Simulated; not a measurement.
## Molecular dynamics, with input and output: CH$_{7}$ClMgOSi (part 1 of 5)

CH$_{7}$ClMgOSi, computed with RKS B3LYP-D4/6-31G*.

It belongs to a series of runs on one base structure; here: dynamics from the highest image of the converged band. Figures and captions count atoms from 1; the log counts them from 0 in places.

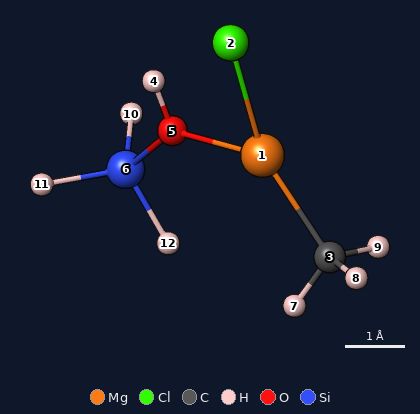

The starting structure (ball-and-stick view, seen at a tilt; atoms are numbered from 1 in the order of the input). Sticks mark near contacts.

Input:
```yaml
crystal:
  periodic: [false, false, false]
  atoms:
    - { symbol: Mg, position_ang: [0.712706, 1.272788, 0.246022] }
    - { symbol: Cl, position_ang: [1.547933, 1.900245, 2.274901] }
    - { symbol: C, position_ang: [0.365778, 1.56994, -1.790757] }
    - { symbol: H, position_ang: [0.29443, -0.305871, 2.051853] }
    - { symbol: O, position_ang: [-0.003477, -0.465758, 1.13375] }
    - { symbol: Si, position_ang: [-0.791485, -1.927726, 0.753974] }
    - { symbol: H, position_ang: [0.394914, 0.628398, -2.356255] }
    - { symbol: H, position_ang: [1.107015, 2.240997, -2.243987] }
    - { symbol: H, position_ang: [-0.620061, 2.018402, -1.973868] }
    - { symbol: H, position_ang: [-2.045638, -2.031817, 1.537291] }
    - { symbol: H, position_ang: [0.103235, -3.069393, 1.060526] }
    - { symbol: H, position_ang: [-1.065551, -1.830005, -0.693248] }
basis:
  gaussian: { orbitals: "6-31G*" }
hamiltonian:
  xc: b3lyp
  dispersion: d4
md:
  timestep: 0.5
  n_steps: 200
  ensemble: nve
  temperature: 300.0
  initial_velocities: maxwell_boltzmann
  seed: 8747
```

Hardware: 2 threads of Arm Neoverse N1, 16 GiB of memory available, shared host.

Run as:
```bash
dft run input.yaml --threads 2 --pin off --max-ram 3072MiB --backend cpu --events-out ev --progress --plain --runs-dir out
```

The program's output:
```
Engine: dft, aarch64-unknown-linux-gnu
Functional definition: B3LYP
  parameter a0 = 0.2
  parameter ax = 0.72
  parameter ac = 0.81
  exchange = (1 - a0 - ax)*slater_x + ax*b88_x + a0*exact_x
  correlation = (1 - ac)*vwn_rpa_c + ac*lyp_c
1054 factors; integrals over basis functions are off by at most 6.8e-4 eV
mean field evaluation 1: about -29036.9642 eV, gradient 6.7e1 eV
mean field evaluation 2: about -29024.2551 eV, gradient 9.6e1 eV
mean field evaluation 4: about -29046.5100 eV, gradient 5.2e0 eV
mean field evaluation 8: about -29046.5991 eV, gradient 3.7e-2 eV
mean field -29046.59915291 eV, -1067.4428303772 hartree, gradient 9.0e-6 eV, S^2 0.000000; 0 other end points of the search recorded, 0 dependent functions left out
the calculation of the forces begins
reference -29046.59947603 eV, -1067.4428422520 hartree; 32, 32 occupied and 69, 69 virtual orbitals, 1054 factors
md step     0: t =     0.00 fs  T =   300.0 K  F+E_penalty+E_count = -29046.95854402 eV  E_kin = 0.387780 eV  conserved = -29046.57076402 eV  (25 SCF iters)
these checks for a lower state are left out or cut short: starts, cluster_reference, orbital_swaps, neighbouring_geometries, increment
1054 factors; integrals over basis functions are off by at most 6.8e-4 eV
mean field evaluation 16: about -29046.5713 eV, gradient 5.8e-1 eV
mean field -29046.59623443 eV, -1067.4427231253 hartree, gradient 1.8e-5 eV, S^2 0.000000; 0 other end points of the search recorded, 0 dependent functions left out
the calculation of the forces begins
reference -29046.59655731 eV, -1067.4427349908 hartree; 32, 32 occupied and 69, 69 virtual orbitals, 1054 factors
md step     1: t =     0.50 fs  T =   297.7 K  F+E_penalty+E_count = -29046.95545367 eV  E_kin = 0.384744 eV  conserved = -29046.57070930 eV  (23 SCF iters, 17 dispersion substeps)
[... from here on the SCF iterations and repeated set-up lines of each step are left out, up to the last step ...]
md step     2: t =     1.00 fs  T =   291.4 K  F+E_penalty+E_count = -29046.94720222 eV  E_kin = 0.376609 eV  conserved = -29046.57059355 eV  (23 SCF iters, 17 dispersion substeps)
md step     3: t =     1.50 fs  T =   282.5 K  F+E_penalty+E_count = -29046.93554730 eV  E_kin = 0.365101 eV  conserved = -29046.57044612 eV  (23 SCF iters, 17 dispersion substeps)
md step     4: t =     2.00 fs  T =   272.7 K  F+E_penalty+E_count = -29046.92276009 eV  E_kin = 0.352457 eV  conserved = -29046.57030267 eV  (22 SCF iters, 17 dispersion substeps)
md step     5: t =     2.50 fs  T =   263.7 K  F+E_penalty+E_count = -29046.91106778 eV  E_kin = 0.340872 eV  conserved = -29046.57019536 eV  (23 SCF iters, 17 dispersion substeps)
md step     6: t =     3.00 fs  T =   256.8 K  F+E_penalty+E_count = -29046.90214783 eV  E_kin = 0.332003 eV  conserved = -29046.57014461 eV  (23 SCF iters, 17 dispersion substeps)
md step     7: t =     3.50 fs  T =   252.7 K  F+E_penalty+E_count = -29046.89681092 eV  E_kin = 0.326657 eV  conserved = -29046.57015353 eV  (22 SCF iters, 17 dispersion substeps)
md step     8: t =     4.00 fs  T =   251.2 K  F+E_penalty+E_count = -29046.89494662 eV  E_kin = 0.324737 eV  conserved = -29046.57021002 eV  (22 SCF iters, 17 dispersion substeps)
md step     9: t =     4.50 fs  T =   251.8 K  F+E_penalty+E_count = -29046.89570763 eV  E_kin = 0.325415 eV  conserved = -29046.57029244 eV  (22 SCF iters, 17 dispersion substeps)
md step    10: t =     5.00 fs  T =   253.3 K  F+E_penalty+E_count = -29046.89783797 eV  E_kin = 0.327460 eV  conserved = -29046.57037836 eV  (22 SCF iters, 17 dispersion substeps)
md step    11: t =     5.50 fs  T =   255.0 K  F+E_penalty+E_count = -29046.90001993 eV  E_kin = 0.329569 eV  conserved = -29046.57045133 eV  (23 SCF iters, 17 dispersion substeps)
md step    12: t =     6.00 fs  T =   255.8 K  F+E_penalty+E_count = -29046.90113817 eV  E_kin = 0.330636 eV  conserved = -29046.57050233 eV  (23 SCF iters, 17 dispersion substeps)
md step    13: t =     6.50 fs  T =   255.2 K  F+E_penalty+E_count = -29046.90042114 eV  E_kin = 0.329891 eV  conserved = -29046.57052994 eV  (23 SCF iters, 17 dispersion substeps)
md step    14: t =     7.00 fs  T =   252.9 K  F+E_penalty+E_count = -29046.89746799 eV  E_kin = 0.326931 eV  conserved = -29046.57053677 eV  (23 SCF iters, 17 dispersion substeps)
md step    15: t =     7.50 fs  T =   248.9 K  F+E_penalty+E_count = -29046.89221011 eV  E_kin = 0.321684 eV  conserved = -29046.57052589 eV  (24 SCF iters, 17 dispersion substeps)
md step    16: t =     8.00 fs  T =   243.2 K  F+E_penalty+E_count = -29046.88485933 eV  E_kin = 0.314360 eV  conserved = -29046.57049939 eV  (24 SCF iters, 17 dispersion substeps)
md step    17: t =     8.50 fs  T =   236.3 K  F+E_penalty+E_count = -29046.87587084 eV  E_kin = 0.305413 eV  conserved = -29046.57045812 eV  (23 SCF iters, 17 dispersion substeps)
md step    18: t =     9.00 fs  T =   228.6 K  F+E_penalty+E_count = -29046.86592089 eV  E_kin = 0.295517 eV  conserved = -29046.57040412 eV  (23 SCF iters, 17 dispersion substeps)
md step    19: t =     9.50 fs  T =   220.9 K  F+E_penalty+E_count = -29046.85587110 eV  E_kin = 0.285529 eV  conserved = -29046.57034192 eV  (23 SCF iters, 17 dispersion substeps)
md step    20: t =    10.00 fs  T =   213.8 K  F+E_penalty+E_count = -29046.84669268 eV  E_kin = 0.276413 eV  conserved = -29046.57027982 eV  (24 SCF iters, 17 dispersion substeps)
md step    21: t =    10.50 fs  T =   208.2 K  F+E_penalty+E_count = -29046.83933766 eV  E_kin = 0.269109 eV  conserved = -29046.57022828 eV  (27 SCF iters, 17 dispersion substeps)
md step    22: t =    11.00 fs  T =   204.5 K  F+E_penalty+E_count = -29046.83457742 eV  E_kin = 0.264380 eV  conserved = -29046.57019774 eV  (23 SCF iters, 17 dispersion substeps)
md step    23: t =    11.50 fs  T =   203.2 K  F+E_penalty+E_count = -29046.83284647 eV  E_kin = 0.262651 eV  conserved = -29046.57019561 eV  (23 SCF iters, 17 dispersion substeps)
md step    24: t =    12.00 fs  T =   204.2 K  F+E_penalty+E_count = -29046.83413391 eV  E_kin = 0.263910 eV  conserved = -29046.57022419 eV  (23 SCF iters, 17 dispersion substeps)
md step    25: t =    12.50 fs  T =   207.1 K  F+E_penalty+E_count = -29046.83794892 eV  E_kin = 0.267669 eV  conserved = -29046.57028041 eV  (23 SCF iters, 17 dispersion substeps)
md step    26: t =    13.00 fs  T =   211.2 K  F+E_penalty+E_count = -29046.84336592 eV  E_kin = 0.273008 eV  conserved = -29046.57035754 eV  (23 SCF iters, 17 dispersion substeps)
md step    27: t =    13.50 fs  T =   215.6 K  F+E_penalty+E_count = -29046.84913917 eV  E_kin = 0.278695 eV  conserved = -29046.57044388 eV  (23 SCF iters, 17 dispersion substeps)
md step    28: t =    14.00 fs  T =   219.2 K  F+E_penalty+E_count = -29046.85388639 eV  E_kin = 0.283361 eV  conserved = -29046.57052506 eV  (23 SCF iters, 17 dispersion substeps)
md step    29: t =    14.50 fs  T =   221.1 K  F+E_penalty+E_count = -29046.85632328 eV  E_kin = 0.285739 eV  conserved = -29046.57058427 eV  (23 SCF iters, 17 dispersion substeps)
md step    30: t =    15.00 fs  T =   220.4 K  F+E_penalty+E_count = -29046.85552559 eV  E_kin = 0.284919 eV  conserved = -29046.57060691 eV  (23 SCF iters, 17 dispersion substeps)
md step    31: t =    15.50 fs  T =   217.1 K  F+E_penalty+E_count = -29046.85115862 eV  E_kin = 0.280574 eV  conserved = -29046.57058437 eV  (23 SCF iters, 17 dispersion substeps)
md step    32: t =    16.00 fs  T =   211.3 K  F+E_penalty+E_count = -29046.84360857 eV  E_kin = 0.273091 eV  conserved = -29046.57051799 eV  (24 SCF iters, 17 dispersion substeps)
md step    33: t =    16.50 fs  T =   203.9 K  F+E_penalty+E_count = -29046.83396057 eV  E_kin = 0.263542 eV  conserved = -29046.57041884 eV  (23 SCF iters, 17 dispersion substeps)
md step    34: t =    17.00 fs  T =   196.1 K  F+E_penalty+E_count = -29046.82381699 eV  E_kin = 0.253511 eV  conserved = -29046.57030643 eV  (24 SCF iters, 17 dispersion substeps)
md step    35: t =    17.50 fs  T =   189.4 K  F+E_penalty+E_count = -29046.81499073 eV  E_kin = 0.244788 eV  conserved = -29046.57020302 eV  (22 SCF iters, 17 dispersion substeps)
md step    36: t =    18.00 fs  T =   184.9 K  F+E_penalty+E_count = -29046.80914915 eV  E_kin = 0.239020 eV  conserved = -29046.57012954 eV  (22 SCF iters, 17 dispersion substeps)
md step    37: t =    18.50 fs  T =   183.6 K  F+E_penalty+E_count = -29046.80748391 eV  E_kin = 0.237383 eV  conserved = -29046.57010047 eV  (22 SCF iters, 17 dispersion substeps)
md step    38: t =    19.00 fs  T =   185.9 K  F+E_penalty+E_count = -29046.81047508 eV  E_kin = 0.240352 eV  conserved = -29046.57012287 eV  (22 SCF iters, 17 dispersion substeps)
md step    39: t =    19.50 fs  T =   191.5 K  F+E_penalty+E_count = -29046.81778189 eV  E_kin = 0.247589 eV  conserved = -29046.57019310 eV  (23 SCF iters, 17 dispersion substeps)
md step    40: t =    20.00 fs  T =   199.6 K  F+E_penalty+E_count = -29046.82828445 eV  E_kin = 0.257983 eV  conserved = -29046.57030105 eV  (23 SCF iters, 17 dispersion substeps)
md step    41: t =    20.50 fs  T =   208.7 K  F+E_penalty+E_count = -29046.84025718 eV  E_kin = 0.269829 eV  conserved = -29046.57042802 eV  (23 SCF iters, 17 dispersion substeps)
md step    42: t =    21.00 fs  T =   217.5 K  F+E_penalty+E_count = -29046.85166502 eV  E_kin = 0.281114 eV  conserved = -29046.57055095 eV  (23 SCF iters, 17 dispersion substeps)
md step    43: t =    21.50 fs  T =   224.3 K  F+E_penalty+E_count = -29046.86053645 eV  E_kin = 0.289892 eV  conserved = -29046.57064491 eV  (23 SCF iters, 17 dispersion substeps)
md step    44: t =    22.00 fs  T =   228.0 K  F+E_penalty+E_count = -29046.86536060 eV  E_kin = 0.294672 eV  conserved = -29046.57068827 eV  (23 SCF iters, 17 dispersion substeps)
md step    45: t =    22.50 fs  T =   228.0 K  F+E_penalty+E_count = -29046.86542939 eV  E_kin = 0.294761 eV  conserved = -29046.57066822 eV  (26 SCF iters, 17 dispersion substeps)
md step    46: t =    23.00 fs  T =   224.7 K  F+E_penalty+E_count = -29046.86103784 eV  E_kin = 0.290452 eV  conserved = -29046.57058541 eV  (23 SCF iters, 17 dispersion substeps)
md step    47: t =    23.50 fs  T =   218.9 K  F+E_penalty+E_count = -29046.85346833 eV  E_kin = 0.283012 eV  conserved = -29046.57045644 eV  (23 SCF iters, 17 dispersion substeps)
md step    48: t =    24.00 fs  T =   212.3 K  F+E_penalty+E_count = -29046.84472804 eV  E_kin = 0.274416 eV  conserved = -29046.57031166 eV  (23 SCF iters, 17 dispersion substeps)
md step    49: t =    24.50 fs  T =   206.5 K  F+E_penalty+E_count = -29046.83707922 eV  E_kin = 0.266893 eV  conserved = -29046.57018624 eV  (22 SCF iters, 17 dispersion substeps)
md step    50: t =    25.00 fs  T =   203.0 K  F+E_penalty+E_count = -29046.83248366 eV  E_kin = 0.262372 eV  conserved = -29046.57011196 eV  (22 SCF iters, 17 dispersion substeps)
md step    51: t =    25.50 fs  T =   202.7 K  F+E_penalty+E_count = -29046.83211308 eV  E_kin = 0.262007 eV  conserved = -29046.57010639 eV  (22 SCF iters, 17 dispersion substeps)
md step    52: t =    26.00 fs  T =   205.7 K  F+E_penalty+E_count = -29046.83607719 eV  E_kin = 0.265909 eV  conserved = -29046.57016817 eV  (22 SCF iters, 17 dispersion substeps)
md step    53: t =    26.50 fs  T =   211.3 K  F+E_penalty+E_count = -29046.84344391 eV  E_kin = 0.273166 eV  conserved = -29046.57027821 eV  (23 SCF iters, 17 dispersion substeps)
md step    54: t =    27.00 fs  T =   218.3 K  F+E_penalty+E_count = -29046.85253259 eV  E_kin = 0.282126 eV  conserved = -29046.57040622 eV  (23 SCF iters, 17 dispersion substeps)
md step    55: t =    27.50 fs  T =   225.0 K  F+E_penalty+E_count = -29046.86137710 eV  E_kin = 0.290856 eV  conserved = -29046.57052131 eV  (23 SCF iters, 17 dispersion substeps)
md step    56: t =    28.00 fs  T =   230.2 K  F+E_penalty+E_count = -29046.86820969 eV  E_kin = 0.297611 eV  conserved = -29046.57059872 eV  (23 SCF iters, 17 dispersion substeps)
md step    57: t =    28.50 fs  T =   233.0 K  F+E_penalty+E_count = -29046.87183965 eV  E_kin = 0.301213 eV  conserved = -29046.57062677 eV  (23 SCF iters, 17 dispersion substeps)
md step    58: t =    29.00 fs  T =   233.0 K  F+E_penalty+E_count = -29046.87183935 eV  E_kin = 0.301233 eV  conserved = -29046.57060670 eV  (22 SCF iters, 17 dispersion substeps)
md step    59: t =    29.50 fs  T =   230.5 K  F+E_penalty+E_count = -29046.86852633 eV  E_kin = 0.297976 eV  conserved = -29046.57055016 eV  (22 SCF iters, 17 dispersion substeps)
md step    60: t =    30.00 fs  T =   226.1 K  F+E_penalty+E_count = -29046.86277967 eV  E_kin = 0.292305 eV  conserved = -29046.57047505 eV  (23 SCF iters, 17 dispersion substeps)
md step    61: t =    30.50 fs  T =   220.8 K  F+E_penalty+E_count = -29046.85576225 eV  E_kin = 0.285362 eV  conserved = -29046.57039980 eV  (24 SCF iters, 17 dispersion substeps)
md step    62: t =    31.00 fs  T =   215.3 K  F+E_penalty+E_count = -29046.84863236 eV  E_kin = 0.278293 eV  conserved = -29046.57033942 eV  (23 SCF iters, 17 dispersion substeps)
md step    63: t =    31.50 fs  T =   210.4 K  F+E_penalty+E_count = -29046.84231346 eV  E_kin = 0.272012 eV  conserved = -29046.57030129 eV  (23 SCF iters, 17 dispersion substeps)
md step    64: t =    32.00 fs  T =   206.6 K  F+E_penalty+E_count = -29046.83737385 eV  E_kin = 0.267088 eV  conserved = -29046.57028591 eV  (23 SCF iters, 17 dispersion substeps)
md step    65: t =    32.50 fs  T =   204.0 K  F+E_penalty+E_count = -29046.83402408 eV  E_kin = 0.263737 eV  conserved = -29046.57028712 eV  (22 SCF iters, 17 dispersion substeps)
md step    66: t =    33.00 fs  T =   202.6 K  F+E_penalty+E_count = -29046.83221194 eV  E_kin = 0.261916 eV  conserved = -29046.57029620 eV  (23 SCF iters, 17 dispersion substeps)
md step    67: t =    33.50 fs  T =   202.3 K  F+E_penalty+E_count = -29046.83175588 eV  E_kin = 0.261450 eV  conserved = -29046.57030625 eV  (23 SCF iters, 17 dispersion substeps)
md step    68: t =    34.00 fs  T =   202.8 K  F+E_penalty+E_count = -29046.83244785 eV  E_kin = 0.262131 eV  conserved = -29046.57031697 eV  (27 SCF iters, 17 dispersion substeps)
md step    69: t =    34.50 fs  T =   204.0 K  F+E_penalty+E_count = -29046.83406778 eV  E_kin = 0.263734 eV  conserved = -29046.57033341 eV  (23 SCF iters, 17 dispersion substeps)
md step    70: t =    35.00 fs  T =   205.7 K  F+E_penalty+E_count = -29046.83630774 eV  E_kin = 0.265944 eV  conserved = -29046.57036403 eV  (23 SCF iters, 17 dispersion substeps)
md step    71: t =    35.50 fs  T =   207.5 K  F+E_penalty+E_count = -29046.83865137 eV  E_kin = 0.268237 eV  conserved = -29046.57041409 eV  (23 SCF iters, 17 dispersion substeps)
md step    72: t =    36.00 fs  T =   208.7 K  F+E_penalty+E_count = -29046.84030136 eV  E_kin = 0.269821 eV  conserved = -29046.57048032 eV  (23 SCF iters, 17 dispersion substeps)
md step    73: t =    36.50 fs  T =   208.6 K  F+E_penalty+E_count = -29046.84023782 eV  E_kin = 0.269689 eV  conserved = -29046.57054849 eV  (23 SCF iters, 17 dispersion substeps)
md step    74: t =    37.00 fs  T =   206.4 K  F+E_penalty+E_count = -29046.83743832 eV  E_kin = 0.266841 eV  conserved = -29046.57059782 eV  (24 SCF iters, 17 dispersion substeps)
md step    75: t =    37.50 fs  T =   201.6 K  F+E_penalty+E_count = -29046.83120394 eV  E_kin = 0.260597 eV  conserved = -29046.57060676 eV  (24 SCF iters, 17 dispersion substeps)
md step    76: t =    38.00 fs  T =   194.1 K  F+E_penalty+E_count = -29046.82148110 eV  E_kin = 0.250918 eV  conserved = -29046.57056282 eV  (24 SCF iters, 17 dispersion substeps)
md step    77: t =    38.50 fs  T =   184.6 K  F+E_penalty+E_count = -29046.80904359 eV  E_kin = 0.238575 eV  conserved = -29046.57046894 eV  (24 SCF iters, 17 dispersion substeps)
md step    78: t =    39.00 fs  T =   174.1 K  F+E_penalty+E_count = -29046.79544130 eV  E_kin = 0.225098 eV  conserved = -29046.57034321 eV  (23 SCF iters, 17 dispersion substeps)
md step    79: t =    39.50 fs  T =   164.4 K  F+E_penalty+E_count = -29046.78270597 eV  E_kin = 0.212490 eV  conserved = -29046.57021590 eV  (23 SCF iters, 17 dispersion substeps)
md step    80: t =    40.00 fs  T =   156.9 K  F+E_penalty+E_count = -29046.77287837 eV  E_kin = 0.202759 eV  conserved = -29046.57011980 eV  (23 SCF iters, 17 dispersion substeps)
md step    81: t =    40.50 fs  T =   152.7 K  F+E_penalty+E_count = -29046.76749425 eV  E_kin = 0.197413 eV  conserved = -29046.57008104 eV  (22 SCF iters, 17 dispersion substeps)
md step    82: t =    41.00 fs  T =   152.5 K  F+E_penalty+E_count = -29046.76717739 eV  E_kin = 0.197066 eV  conserved = -29046.57011110 eV  (22 SCF iters, 17 dispersion substeps)
md step    83: t =    41.50 fs  T =   155.7 K  F+E_penalty+E_count = -29046.77146014 eV  E_kin = 0.201256 eV  conserved = -29046.57020373 eV  (23 SCF iters, 17 dispersion substeps)
md step    84: t =    42.00 fs  T =   161.3 K  F+E_penalty+E_count = -29046.77888013 eV  E_kin = 0.208544 eV  conserved = -29046.57033661 eV  (23 SCF iters, 17 dispersion substeps)
md step    85: t =    42.50 fs  T =   167.8 K  F+E_penalty+E_count = -29046.78732377 eV  E_kin = 0.216845 eV  conserved = -29046.57047883 eV  (23 SCF iters, 17 dispersion substeps)
md step    86: t =    43.00 fs  T =   173.2 K  F+E_penalty+E_count = -29046.79451719 eV  E_kin = 0.223920 eV  conserved = -29046.57059764 eV  (23 SCF iters, 17 dispersion substeps)
md step    87: t =    43.50 fs  T =   176.3 K  F+E_penalty+E_count = -29046.79854408 eV  E_kin = 0.227879 eV  conserved = -29046.57066519 eV  (23 SCF iters, 17 dispersion substeps)
md step    88: t =    44.00 fs  T =   176.1 K  F+E_penalty+E_count = -29046.79827565 eV  E_kin = 0.227608 eV  conserved = -29046.57066747 eV  (23 SCF iters, 17 dispersion substeps)
md step    89: t =    44.50 fs  T =   172.5 K  F+E_penalty+E_count = -29046.79361058 eV  E_kin = 0.223007 eV  conserved = -29046.57060377 eV  (23 SCF iters, 17 dispersion substeps)
md step    90: t =    45.00 fs  T =   166.3 K  F+E_penalty+E_count = -29046.78548627 eV  E_kin = 0.214997 eV  conserved = -29046.57048930 eV  (23 SCF iters, 17 dispersion substeps)
md step    91: t =    45.50 fs  T =   158.8 K  F+E_penalty+E_count = -29046.77564616 eV  E_kin = 0.205295 eV  conserved = -29046.57035133 eV  (23 SCF iters, 17 dispersion substeps)
md step    92: t =    46.00 fs  T =   151.6 K  F+E_penalty+E_count = -29046.76621614 eV  E_kin = 0.195994 eV  conserved = -29046.57022233 eV  (27 SCF iters, 17 dispersion substeps)
md step    93: t =    46.50 fs  T =   146.3 K  F+E_penalty+E_count = -29046.75919437 eV  E_kin = 0.189062 eV  conserved = -29046.57013216 eV  (23 SCF iters, 17 dispersion substeps)
md step    94: t =    47.00 fs  T =   143.8 K  F+E_penalty+E_count = -29046.75598893 eV  E_kin = 0.185890 eV  conserved = -29046.57009889 eV  (23 SCF iters, 17 dispersion substeps)
md step    95: t =    47.50 fs  T =   144.7 K  F+E_penalty+E_count = -29046.75713440 eV  E_kin = 0.187010 eV  conserved = -29046.57012456 eV  (23 SCF iters, 17 dispersion substeps)
md step    96: t =    48.00 fs  T =   148.6 K  F+E_penalty+E_count = -29046.76225508 eV  E_kin = 0.192059 eV  conserved = -29046.57019595 eV  (23 SCF iters, 17 dispersion substeps)
md step    97: t =    48.50 fs  T =   154.7 K  F+E_penalty+E_count = -29046.77026009 eV  E_kin = 0.199969 eV  conserved = -29046.57029154 eV  (23 SCF iters, 17 dispersion substeps)
md step    98: t =    49.00 fs  T =   161.9 K  F+E_penalty+E_count = -29046.77967788 eV  E_kin = 0.209289 eV  conserved = -29046.57038850 eV  (23 SCF iters, 17 dispersion substeps)
md step    99: t =    49.50 fs  T =   169.1 K  F+E_penalty+E_count = -29046.78901364 eV  E_kin = 0.218545 eV  conserved = -29046.57046861 eV  (23 SCF iters, 17 dispersion substeps)
md step   100: t =    50.00 fs  T =   175.2 K  F+E_penalty+E_count = -29046.79703312 eV  E_kin = 0.226511 eV  conserved = -29046.57052201 eV  (23 SCF iters, 17 dispersion substeps)
md step   101: t =    50.50 fs  T =   179.8 K  F+E_penalty+E_count = -29046.80292326 eV  E_kin = 0.232377 eV  conserved = -29046.57054587 eV  (23 SCF iters, 17 dispersion substeps)
md step   102: t =    51.00 fs  T =   182.4 K  F+E_penalty+E_count = -29046.80633747 eV  E_kin = 0.235794 eV  conserved = -29046.57054317 eV  (23 SCF iters, 17 dispersion substeps)
```

Run time: the B3LYP-D4/6-31G* dynamics run behind this (12 atoms in its input) took 19 min of wall time on 2 threads of Arm Neoverse N1. The machine was shared, so the time is rough. The program was a development build.
